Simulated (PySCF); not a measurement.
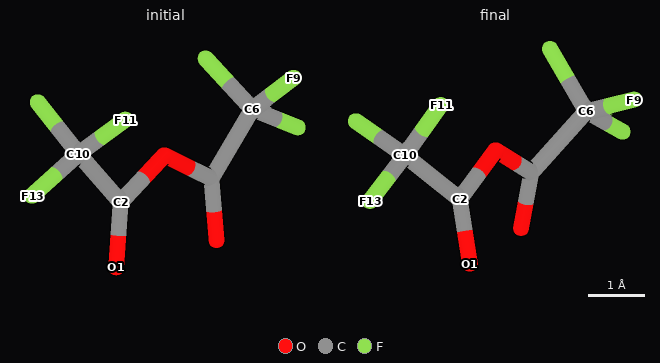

The structure of C$_{4}$O$_{3}$F$_{6}$ before (left) and after (right) a relaxation, at one scale.

A stick model, seen from a free direction.

The start comes from GFN2-xTB. Its atoms were then displaced at random by about 0.01 Å.

Computed with PBE0-D3(BJ)/def2-SVP geometry optimisation, gas phase in PySCF. 

**Summarise the run.**

The atom that moves furthest after the best rigid fit is an O atom (0.58 Å). By element the largest moves are O 0.58 Å, F 0.45 Å, C 0.22 Å. Near-neighbour distances that change, for instance: C–O 1.413 → 1.366 Å, C–F 1.350 → 1.316 Å, C–C 1.566 → 1.540 Å, C–O 1.353 → 1.367 Å. Bond angles that change, for instance: O–C–C 128.3° → 125.1°. The energy falls by 0.158 eV in 18 geometry steps. The run took 2.8 min on 2 threads of Intel(R) Xeon(R) Platinum 8488C (shared host).
